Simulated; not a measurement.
GeH₃Cl₂F: geometry relaxation

GeH₃Cl₂F, computed with RHF/def2-SVP.

It belongs to a series of runs on one base structure; here: end point B relaxed. Figures and captions count atoms from 1; the log counts them from 0 in places.

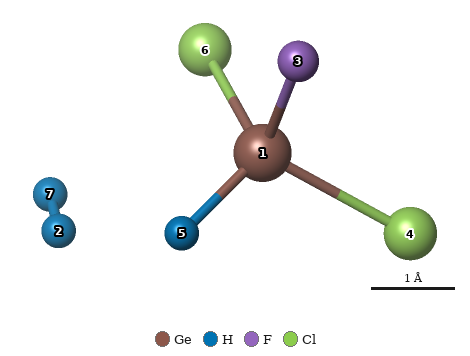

Figure 1. The input geometry (ball-and-stick view, seen at a tilt; atoms are numbered from 1 in the order of the input). Sticks mark near contacts.

**Input file**
```yaml
crystal:
  periodic: [false, false, false]
  atoms:
    - { symbol: Ge, position_ang: [0.219183, 0.519393, -0.354208] }
    - { symbol: H, position_ang: [-0.216618, -0.124082, 2.303823] }
    - { symbol: F, position_ang: [1.41349, -0.00116, -1.462802] }
    - { symbol: Cl, position_ang: [-1.288313, 1.507745, -1.487078] }
    - { symbol: H, position_ang: [-0.32421, -0.700185, 0.330763] }
    - { symbol: Cl, position_ang: [1.22708, 2.009252, 0.890369] }
    - { symbol: H, position_ang: [0.109888, 0.433137, 2.601234] }
basis:
  gaussian: { orbitals: def2-SVP }
hamiltonian:
  xc: hf
relax:
  f_tol: 0.03
  max_steps: 50
```

Run on 2 threads of AMD EPYC (Zen 5), 16 GiB of memory available, shared host.

Launched with:
```bash
dft run input.yaml --threads 2 --pin off --max-ram 3072MiB --backend cpu --events-out ev --progress --plain --runs-dir out
```

**Output**
```
The last accepted step is kept in [file] (removed where the run ends without a failure and the disk answers)
Engine: dft, x86_64-unknown-linux-gnu
Functional definition: HF
  exchange = exact_x
  correlation = 0
973 factors; integrals over basis functions are off by at most 4.0e-4 eV
mean field evaluation 1: about -84216.7137 eV, gradient 3.1e1 eV
mean field evaluation 2: about -84216.7516 eV, gradient 3.2e1 eV
mean field evaluation 4: about -84219.0544 eV, gradient 2.2e0 eV
mean field evaluation 8: about -84219.0765 eV, gradient 1.7e-4 eV
mean field -84219.07648024 eV, -3094.9939749083 hartree, gradient 1.6e-5 eV, S^2 0.000000; 0 other end points of the search recorded, 0 dependent functions left out
the calculation of the forces begins
reference -84219.07648024 eV, -3094.9939749083 hartree; 39, 39 occupied and 58, 58 virtual orbitals, 973 factors
relax step   1: F+E_penalty+E_count = -84219.07648024 eV  Δ(F+E_penalty+E_count) = +0.000e0 eV  max|allowed force component| = 1.190e0 eV/Å  Δτ_max = 0.0000 Å  (35 SCF iters, accepted)
these checks for a lower state are left out or cut short: starts, cluster_reference, orbital_swaps, neighbouring_geometries, increment
973 factors; integrals over basis functions are off by at most 2.4e-4 eV
mean field evaluation 16: about -84219.2718 eV, gradient 2.7e-3 eV
mean field -84219.27181643 eV, -3095.0011533812 hartree, gradient 3.8e-5 eV, S^2 0.000000; 0 other end points of the search recorded, 0 dependent functions left out
[... from here on the field's lines of each further geometry are left out, up to the last ...]
relax step   2: F+E_penalty+E_count = -84219.27181643 eV  Δ(F+E_penalty+E_count) = -1.953e-1 eV  max|allowed force component| = 2.899e-1 eV/Å  Δτ_max = 0.1957 Å  (34 SCF iters, accepted)
relax step   3: F+E_penalty+E_count = -84219.35647877 eV  Δ(F+E_penalty+E_count) = -8.466e-2 eV  max|allowed force component| = 1.944e-1 eV/Å  Δτ_max = 0.1925 Å  (35 SCF iters, accepted)
relax step   4: F+E_penalty+E_count = -84219.40019886 eV  Δ(F+E_penalty+E_count) = -4.372e-2 eV  max|allowed force component| = 1.947e-1 eV/Å  Δτ_max = 0.2000 Å  (35 SCF iters, accepted)
relax step   5: F+E_penalty+E_count = -84219.42133779 eV  Δ(F+E_penalty+E_count) = -2.114e-2 eV  max|allowed force component| = 1.271e-1 eV/Å  Δτ_max = 0.2000 Å  (35 SCF iters, accepted)
relax step   6: F+E_penalty+E_count = -84219.42856451 eV  Δ(F+E_penalty+E_count) = -7.227e-3 eV  max|allowed force component| = 1.005e-1 eV/Å  Δτ_max = 0.1496 Å  (35 SCF iters, accepted)
relax step   7: F+E_penalty+E_count = -84219.42943448 eV  Δ(F+E_penalty+E_count) = -8.700e-4 eV  max|allowed force component| = 2.276e-1 eV/Å  Δτ_max = 0.0550 Å  (35 SCF iters, accepted)
relax step   8: F+E_penalty+E_count = -84219.43123272 eV  Δ(F+E_penalty+E_count) = -1.798e-3 eV  max|allowed force component| = 1.927e-1 eV/Å  Δτ_max = 0.0768 Å  (34 SCF iters, accepted)
relax step   9: F+E_penalty+E_count = -84219.43323170 eV  Δ(F+E_penalty+E_count) = -1.999e-3 eV  max|allowed force component| = 7.736e-2 eV/Å  Δτ_max = 0.0906 Å  (35 SCF iters, accepted)
relax step  10: F+E_penalty+E_count = -84219.43382848 eV  Δ(F+E_penalty+E_count) = -5.968e-4 eV  max|allowed force component| = 4.482e-2 eV/Å  Δτ_max = 0.0511 Å  (26 SCF iters, accepted)
relax step  11: F+E_penalty+E_count = -84219.43427751 eV  Δ(F+E_penalty+E_count) = -4.490e-4 eV  max|allowed force component| = 3.896e-2 eV/Å  Δτ_max = 0.0606 Å  (35 SCF iters, accepted)
relax step  12: F+E_penalty+E_count = -84219.43448728 eV  Δ(F+E_penalty+E_count) = -2.098e-4 eV  max|allowed force component| = 7.447e-2 eV/Å  Δτ_max = 0.0768 Å  (35 SCF iters, accepted)
relax step  13: F+E_penalty+E_count = -84219.43481599 eV  Δ(F+E_penalty+E_count) = -3.287e-4 eV  max|allowed force component| = 6.138e-2 eV/Å  Δτ_max = 0.0378 Å  (35 SCF iters, accepted)
relax step  14: F+E_penalty+E_count = -84219.43500071 eV  Δ(F+E_penalty+E_count) = -1.847e-4 eV  max|allowed force component| = 3.823e-2 eV/Å  Δτ_max = 0.0566 Å  (35 SCF iters, accepted)
the calculation of the forces begins
reference -84219.43528371 eV, -3095.0071606929 hartree; 39, 39 occupied and 58, 58 virtual orbitals, 973 factors
relax step  15: F+E_penalty+E_count = -84219.43528371 eV  Δ(F+E_penalty+E_count) = -2.830e-4 eV  max|allowed force component| = 2.301e-2 eV/Å  Δτ_max = 0.0178 Å  (35 SCF iters, accepted)
```

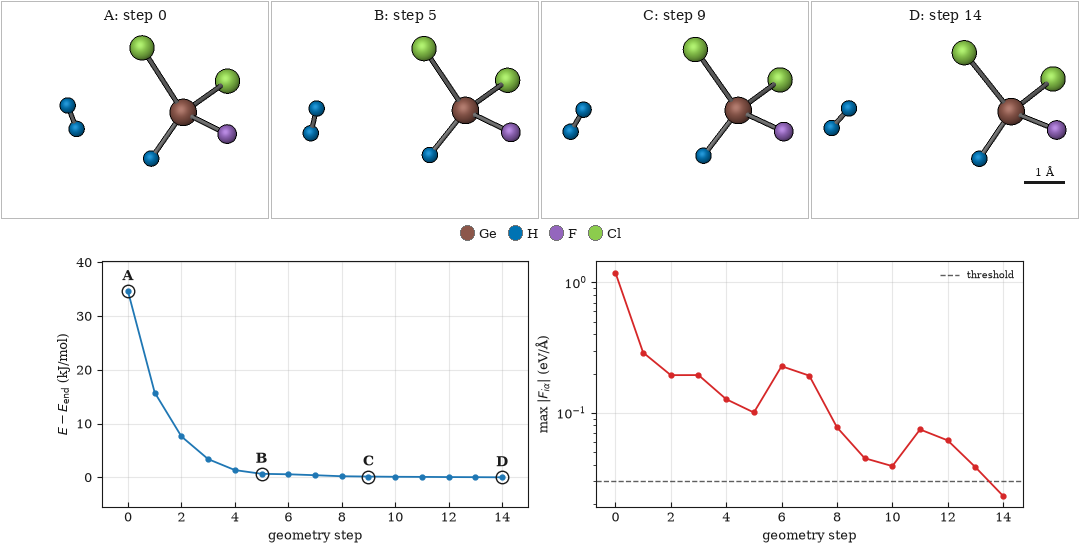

Figure 2. Frames of the relaxation (ball-and-stick view, seen at a tilt) above the curves, on which the letters mark them (the first geometry is step 0 here and step 1 in the log).

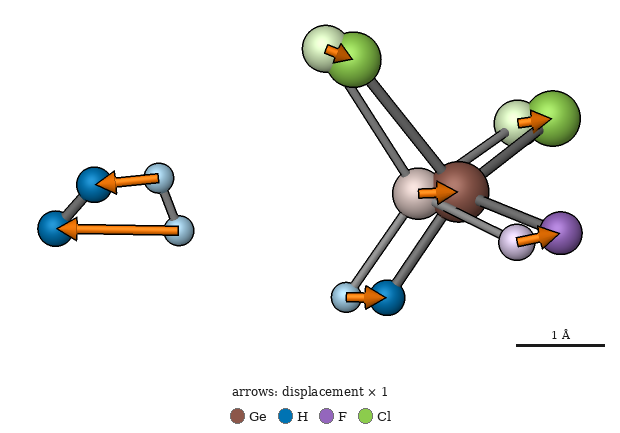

Figure 3. Start (faint) and end (solid) with the displacements as orange arrows, at true length (ball-and-stick view, seen at a tilt). The two geometries are laid on each other by the best rigid fit. The atom that moves furthest after the best rigid fit is H2 (1.41 Å). Largest moves by element: H 1.41 Å, F 0.51 Å, Ge 0.46 Å, Cl 0.40 Å. Among the contacts that change: Ge1–Cl6 2.187 → 2.130 Å, H2–H7 0.711 → 0.747 Å, Ge1–H5 1.501 → 1.510 Å. Among the angles that change: H5–Ge1–Cl6 117.4° → 112.1°. After 14 geometry steps the energy has fallen by 34.6 kJ/mol. The largest force component goes from 1.2 to 0.023 eV/Å. (Atoms are counted from 1 in the order of the input.)

```
973 factors; integrals over basis functions are off by at most 3.0e-4 eV
mean field -84219.43528371 eV, -3095.0071606929 hartree, gradient 3.8e-5 eV, S^2 0.000000; 1 other end points of the search recorded, 0 dependent functions left out
the calculation of the forces begins
reference -84219.43528371 eV, -3095.0071606929 hartree; 39, 39 occupied and 58, 58 virtual orbitals, 973 factors
Total energy: -84219.43528371 eV, -3095.0071606929 hartree
Atom 0 at     0.291697     0.590393    -0.806458 Å, force     0.023015     0.005344    -0.007500 eV/Å
Atom 1 at    -0.392745    -0.253408     3.686096 Å, force     0.011005     0.014559    -0.007959 eV/Å
Atom 2 at     1.495293     0.171630    -1.942609 Å, force    -0.022778     0.000920     0.020429 eV/Å
Atom 3 at    -1.233043     1.616768    -1.877184 Å, force     0.003504    -0.005563     0.004831 eV/Å
Atom 4 at    -0.224259    -0.664052    -0.142700 Å, force     0.009130     0.017255    -0.008010 eV/Å
Atom 5 at     1.206848     1.915706     0.587703 Å, force    -0.013446    -0.018484    -0.009469 eV/Å
Atom 6 at    -0.003292     0.267063     3.317253 Å, force    -0.010430    -0.014031     0.007679 eV/Å
Dipole moment:    -0.242716    -0.257428     0.253158 e Å
```

**Trajectory as extended XYZ (Å, eV, eV/Å), 15 frames, from step=1 to step=15**
```
7
Properties=species:S:1:pos:R:3:forces:R:3 step=1 energy=-84219.07648
Ge    0.2192    0.5194   -0.3542    0.6204   0.7873  -0.1348
H    -0.2166   -0.1241    2.3038   -0.7393  -1.1897  -0.0819
F     1.4135   -0.0012   -1.4628   -0.0632   0.0369   0.0597
Cl   -1.2883    1.5077   -1.4871    0.0024  -0.0047   0.0408
H    -0.3242   -0.7002    0.3308    0.0200  -0.0024   0.0459
Cl    1.2271    2.0093    0.8904   -0.3550  -0.5523  -0.7318
H     0.1099    0.4331    2.6012    0.5147   0.9249   0.8022
7
Properties=species:S:1:pos:R:3:forces:R:3 step=2 energy=-84219.27182
Ge    0.2420    0.5520   -0.4238    0.1992   0.0797   0.0098
H    -0.2702   -0.1989    2.4765   -0.0373  -0.0205   0.2899
F     1.4373   -0.0029   -1.5094   -0.0524   0.0472  -0.1130
Cl   -1.2971    1.5248   -1.5181   -0.0166   0.0157  -0.1067
H    -0.2959   -0.6553    0.3040    0.0513   0.1008  -0.0196
Cl    1.2324    2.0136    0.7885   -0.0673  -0.1144  -0.1911
H     0.0920    0.4108    2.7044   -0.0769  -0.1086   0.1306
7
Properties=species:S:1:pos:R:3:forces:R:3 step=3 energy=-84219.35648
Ge    0.2589    0.5666   -0.4887    0.0975   0.0111  -0.0085
H    -0.3067   -0.2386    2.6613    0.0515   0.1112   0.1944
F     1.4370    0.0146   -1.5940   -0.0298   0.0381  -0.0804
Cl   -1.2881    1.5335   -1.5779   -0.0251   0.0173  -0.0920
H    -0.2726   -0.6382    0.2491    0.0545   0.0923   0.0384
Cl    1.2468    2.0225    0.7202   -0.0387  -0.0929  -0.0663
H     0.0652    0.3837    2.8521   -0.1099  -0.1771   0.0144
7
Properties=species:S:1:pos:R:3:forces:R:3 step=4 energy=-84219.40020
Ge    0.2710    0.5829   -0.5558    0.0161  -0.0665   0.0054
H    -0.3433   -0.2745    2.8547    0.0870   0.1570   0.1111
F     1.4334    0.0334   -1.6786   -0.0162   0.0444  -0.0455
Cl   -1.2829    1.5406   -1.6470    0.0142   0.0038  -0.0346
H    -0.2385   -0.6080    0.2170   -0.0037   0.0246  -0.0039
Cl    1.2537    2.0096    0.6806    0.0223   0.0312  -0.0315
H     0.0471    0.3601    2.9512   -0.1198  -0.1947  -0.0011
7
Properties=species:S:1:pos:R:3:forces:R:3 step=5 energy=-84219.42134
Ge    0.2859    0.5913   -0.6163    0.0753   0.1271  -0.0666
H    -0.3838   -0.3138    3.0465   -0.0337  -0.0446   0.0406
F     1.4273    0.0602   -1.7704   -0.0172  -0.0248   0.0522
Cl   -1.2685    1.5442   -1.7128   -0.0232  -0.0081   0.0163
H    -0.2163   -0.5882    0.1777    0.0183  -0.0042  -0.0041
Cl    1.2839    2.0350    0.5969   -0.0425  -0.0790  -0.0390
H     0.0120    0.3154    3.1005    0.0229   0.0335   0.0007
7
Properties=species:S:1:pos:R:3:forces:R:3 step=6 energy=-84219.42856
Ge    0.2902    0.5966   -0.6575    0.0166   0.0281  -0.0103
H    -0.3969   -0.3124    3.1955   -0.0699  -0.1005   0.0378
F     1.4393    0.0771   -1.8073    0.0059  -0.0074   0.0054
Cl   -1.2665    1.5565   -1.7428   -0.0130   0.0042  -0.0008
H    -0.2094   -0.5951    0.1204    0.0025  -0.0056  -0.0043
Cl    1.2743    2.0150    0.5900   -0.0056  -0.0122  -0.0145
H     0.0095    0.3063    3.1237    0.0635   0.0934  -0.0132
7
Properties=species:S:1:pos:R:3:forces:R:3 step=7 energy=-84219.42943
Ge    0.2933    0.6014   -0.6697    0.0125  -0.0034   0.0194
H    -0.4026   -0.3133    3.2502   -0.1552  -0.2276   0.0676
F     1.4411    0.0785   -1.8189    0.0077   0.0045  -0.0060
Cl   -1.2680    1.5583   -1.7504   -0.0072   0.0106  -0.0065
H    -0.2037   -0.5912    0.1097    0.0009   0.0034  -0.0063
Cl    1.2790    2.0175    0.5795   -0.0101  -0.0112  -0.0209
H     0.0015    0.2930    3.1219    0.1513   0.2236  -0.0473
7
Properties=species:S:1:pos:R:3:forces:R:3 step=8 energy=-84219.43123
Ge    0.2937    0.5995   -0.6859    0.0018  -0.0011   0.0047
H    -0.4025   -0.3008    3.3260   -0.1348  -0.1927   0.0805
F     1.4485    0.0918   -1.8349    0.0062   0.0019  -0.0065
Cl   -1.2643    1.5660   -1.7634   -0.0024   0.0057  -0.0040
H    -0.2051   -0.6018    0.0785   -0.0003  -0.0019  -0.0025
Cl    1.2703    2.0037    0.5826   -0.0028  -0.0017  -0.0088
H    -0.0001    0.2856    3.1193    0.1323   0.1898  -0.0633
7
Properties=species:S:1:pos:R:3:forces:R:3 step=9 energy=-84219.43323
Ge    0.2959    0.6001   -0.7099    0.0014   0.0151  -0.0162
H    -0.4105   -0.2976    3.4162    0.0537   0.0773  -0.0302
F     1.4548    0.1037   -1.8602   -0.0028  -0.0023   0.0022
Cl   -1.2595    1.5750   -1.7850    0.0027  -0.0072   0.0026
H    -0.2031   -0.6073    0.0451    0.0003   0.0001  -0.0034
Cl    1.2669    1.9986    0.5687   -0.0012  -0.0056   0.0035
H    -0.0039    0.2716    3.1472   -0.0540  -0.0774   0.0414
7
Properties=species:S:1:pos:R:3:forces:R:3 step=10 energy=-84219.43383
Ge    0.2975    0.6044   -0.7294    0.0045  -0.0044   0.0052
H    -0.4174   -0.3032    3.4541    0.0315   0.0448  -0.0136
F     1.4589    0.1080   -1.8773   -0.0082   0.0064   0.0001
Cl   -1.2596    1.5760   -1.8048    0.0129   0.0026   0.0024
H    -0.2029   -0.6031    0.0243   -0.0008  -0.0054  -0.0047
Cl    1.2679    1.9963    0.5572   -0.0089  -0.0002  -0.0091
H    -0.0040    0.2656    3.1980   -0.0310  -0.0438   0.0196
7
Properties=species:S:1:pos:R:3:forces:R:3 step=11 energy=-84219.43428
Ge    0.2993    0.6046   -0.7521    0.0018  -0.0034  -0.0001
H    -0.4243   -0.3018    3.5143    0.0290   0.0390  -0.0127
F     1.4644    0.1184   -1.9006   -0.0027   0.0041   0.0000
Cl   -1.2543    1.5836   -1.8250    0.0013   0.0037  -0.0039
H    -0.2029   -0.6108   -0.0118    0.0038   0.0016   0.0023
Cl    1.2623    1.9912    0.5452   -0.0056  -0.0081   0.0005
H    -0.0040    0.2588    3.2521   -0.0276  -0.0368   0.0141
7
Properties=species:S:1:pos:R:3:forces:R:3 step=12 energy=-84219.43449
Ge    0.2975    0.6035   -0.7788    0.0168  -0.0151   0.0119
H    -0.4234   -0.2920    3.5904    0.0572   0.0745  -0.0366
F     1.4719    0.1352   -1.9252   -0.0054   0.0041  -0.0014
Cl   -1.2483    1.5951   -1.8515    0.0031  -0.0039   0.0056
H    -0.2015   -0.6224   -0.0532   -0.0127   0.0042  -0.0152
Cl    1.2493    1.9703    0.5471   -0.0035   0.0081   0.0004
H    -0.0051    0.2544    3.2933   -0.0554  -0.0719   0.0352
7
Properties=species:S:1:pos:R:3:forces:R:3 step=13 energy=-84219.43482
Ge    0.2987    0.6001   -0.7887   -0.0037  -0.0109  -0.0010
H    -0.4158   -0.2819    3.6261    0.0468   0.0614  -0.0333
F     1.4788    0.1460   -1.9349   -0.0014   0.0056   0.0116
Cl   -1.2434    1.6000   -1.8589   -0.0017   0.0064  -0.0018
H    -0.2099   -0.6344   -0.0843    0.0085   0.0068  -0.0019
Cl    1.2381    1.9569    0.5568   -0.0034  -0.0102  -0.0052
H    -0.0061    0.2574    3.3060   -0.0451  -0.0591   0.0316
7
Properties=species:S:1:pos:R:3:forces:R:3 step=14 energy=-84219.43500
Ge    0.2928    0.5896   -0.8048    0.0280   0.0382  -0.0043
H    -0.3993   -0.2609    3.6760    0.0038   0.0047  -0.0005
F     1.4926    0.1660   -1.9430   -0.0248  -0.0071   0.0175
Cl   -1.2330    1.6178   -1.8720   -0.0062  -0.0213  -0.0043
H    -0.2196   -0.6607   -0.1309    0.0060   0.0158  -0.0126
Cl    1.2110    1.9275    0.5751   -0.0039  -0.0268   0.0049
H    -0.0041    0.2648    3.3217   -0.0027  -0.0034  -0.0008
7
Properties=species:S:1:pos:R:3:forces:R:3 step=15 energy=-84219.43528
Ge    0.2917    0.5904   -0.8065    0.0230   0.0053  -0.0075
H    -0.3927   -0.2534    3.6861    0.0110   0.0146  -0.0080
F     1.4953    0.1716   -1.9426   -0.0228   0.0009   0.0204
Cl   -1.2330    1.6168   -1.8772    0.0035  -0.0056   0.0048
H    -0.2243   -0.6641   -0.1427    0.0091   0.0173  -0.0080
Cl    1.2068    1.9157    0.5877   -0.0134  -0.0185  -0.0095
H    -0.0033    0.2671    3.3173   -0.0104  -0.0140   0.0077
```

**Key numbers**

- outcome: converged
- total energy: −84219.4353 eV
- mean-field energy: −84219.4353 eV
- largest force (length of the vector) at the end: 0.031 eV/Å
- wall time: 9.7 s (CPU time 18 s)
- peak memory: 0.22 GiB
